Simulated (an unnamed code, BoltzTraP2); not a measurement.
Consider NaTlI2 (invented, alpha-NaFeO2 type), space group R-3m.

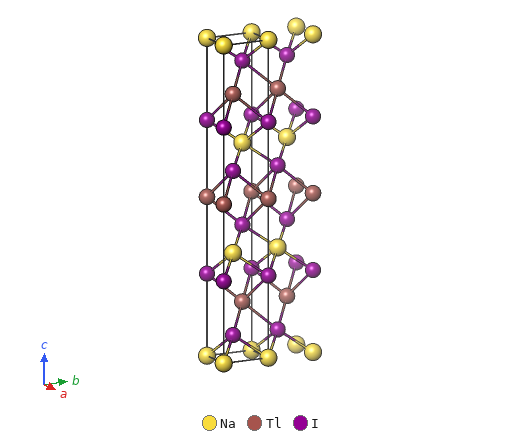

The structure (sodium yellow, thallium brown, iodine purple). Bonds to atoms that aren't drawn are left out. 1×2×1 conventional cells are drawn. Some periodic images of atoms are drawn too.

The structure is trigonal, space group R-3m (No. 166). Conventional cell: a = 4.563 Å, b = 4.563 Å, c = 23.034 Å, α = 90.00°, β = 90.00°, γ = 120.00°. Nearest to Na lie 6 I at 3.15 Å. Nearest to Tl lie 6 I at 3.37 Å. I has 3 Na at 3.15 Å and 3 Tl at 3.37 Å nearest. Farther neighbours and most contacts between anions are not listed.

```xyz
4
Lattice="2.2817 1.3173 7.6781 -2.2817 1.3173 7.6781 0.0000 -2.6346 7.6781" Properties=species:S:1:pos:R:3 pbc="T T T"
Na    2.2817    1.3173    7.6781
Tl    0.0000    0.0000   11.5172
I     0.0000    0.0000    5.9482
I     0.0000    0.0000   17.0861
```

Level of theory: DFT LDA, scalar-relativistic, plane waves, PAW, in the unnamed code. Run with cutoff 420 eV, 9×9×9 k-mesh, fixed occupations. The relaxation-time mobilities include in-scattering, computed again from the inputs after a first pass without it. The continuum model cannot tell whether a carrier traps itself on a few atoms, as holes do in many halides and oxides. Two models stand side by side: the polaron model dresses the carrier and counts polar modes alone, while the relaxation-time model keeps the bare mass and adds acoustic and impurity scattering, so their mobilities need not agree. Hellwarth's formula also reads low where kT is well under the phonon energy, by about 3kT/2ħω.

Give the Born charge (rows field, columns displacement) at this level of theory.

Neutrality makes the Born charges add up to zero. The most electronegative element, I, alone carries negative charge. Symmetry leaves 3 kinds of site among the 4 atoms, and equivalent atoms share their principal values. Mean Born charge (rows field, columns displacement): Na1 1.36, Tl2 1.84, I3 -1.60 e.

Born charge (rows field, columns displacement) (e), principal values of the symmetric part by kind of site:

| atom | atoms with these values | low | middle | high | mean |
| --- | --- | --- | --- | --- | --- |
| Na1 | 1 | 1.27 | 1.27 | 1.53 | 1.36 |
| Tl2 | 1 | 1.74 | 1.90 | 1.90 | 1.84 |
| I3 | 2 | -1.63 | -1.58 | -1.58 | -1.60 |

In full for Tl2:

```
1.90 0.00 0.00
0.00 1.90 0.00
0.00 0.00 1.74
```

Measured cost of this study's runs, whether or not they are used above (LDA, NaTlI2, 4 atoms), all on 2 threads of Intel Xeon 6975P-C (Granite Rapids), shared host:

| program | run | k-mesh | cutoff | dense mesh | runs | wall time |
| --- | --- | --- | --- | --- | --- | --- |
| unnamed code | SCF | 6×6×6 | 420 eV | – | 3 | 2.2 to 6 s each |
| unnamed code | cell relaxation | 6×6×6 | 420 eV | – | 1 | 23 s |
| unnamed code | cell relaxation | 9×9×9 | 420 eV | – | 2 | 12 to 16 s each |
| unnamed code | SCF, dense-mesh levels and bands, from a saved state | 9×9×9 | 420 eV | 18×18×18 | 1 | 30 s |
| unnamed code | SCF and states at listed k-points, from a saved state | 9×9×9 | 420 eV | – | 3 | 5.8 to 17 s each |
| BoltzTraP2 | BoltzTraP2 interpolation and integration | – | – | 18×18×18 | 1 | 6.8 s |
| unnamed code | relaxation of atoms and states at listed k-points | 6×6×6 | 420 eV | – | 6 | 5 to 10 s each |
| unnamed code | DFPT phonons | 9×9×9 | 420 eV | – | 1 | 8.3 min |
| unnamed code | SCF, dense-mesh levels and bands, from a saved state | 9×9×9 | 420 eV | 12×12×12 | 1 | 14 s |
| unnamed code | SCF, dense-mesh levels and bands, from a saved state (altered settings) | 9×9×9 | 420 eV | 6×6×6 | 1 | 8.1 s |
| unnamed code | SCF (altered settings) | 9×9×9 | 200 eV | – | 1 | 2.3 s |
| unnamed code | SCF, dense-mesh levels and bands, from a saved state (altered settings) | 9×9×9 | 200 eV | 12×12×12 | 1 | 5.1 s |
| unnamed code | SCF and states at listed k-points, from a saved state (altered settings) | 9×9×9 | 200 eV | – | 2 | 2 to 6 s each |

[Launcher and loader lines and one remark on files are left out of these logs.]

[Logs are printed without paths, hosts, clocks, repeated set-up lines and the standing remarks that a program may print on its own settings, such as how far it seeks lower states.]

[Hosts, paths, dates, database ids (printed as entryN), source tags and the programs' standing remarks are cut or masked in the printed files.]
